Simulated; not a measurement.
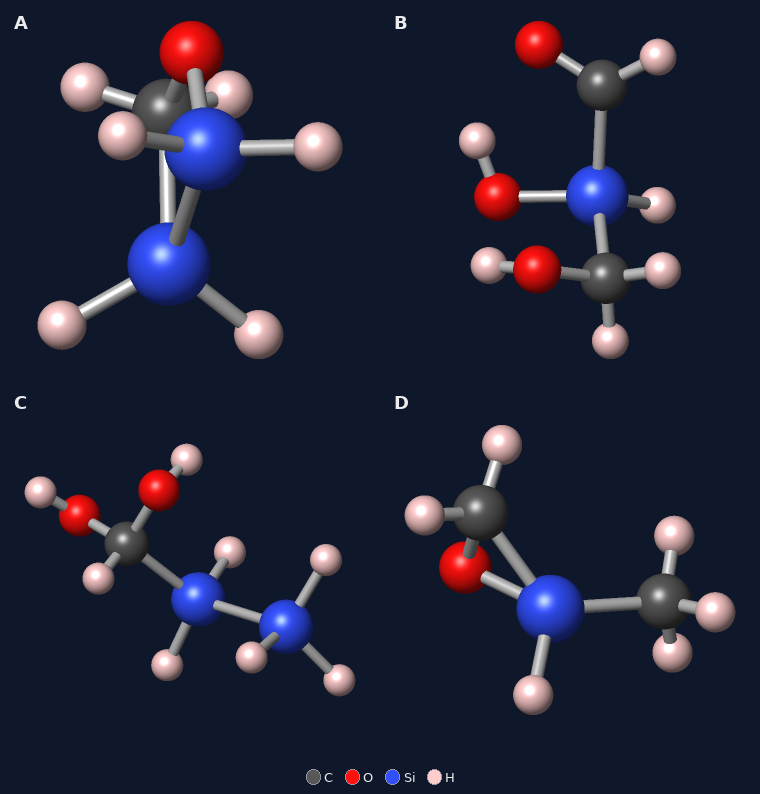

Simulated data, not a measurement (program: the program).

### Match each picture to its SMILES.
(1) OC(O)[SiH2][SiH3]
(2) C[Si@H]1CO1
(3) C1O[SiH2][SiH2]1
(4) O=C[Si@H](O)CO

A is (3), B is (4), C is (1), D is (2).

Time and hardware: 4 timed runs behind this (inputs of 10 to 13 atoms) needed 19 to 97 s of wall time each, on 2 to 4 threads of various Arm Neoverse and Intel Xeon processors. The hosts were shared, and the program was a development build.
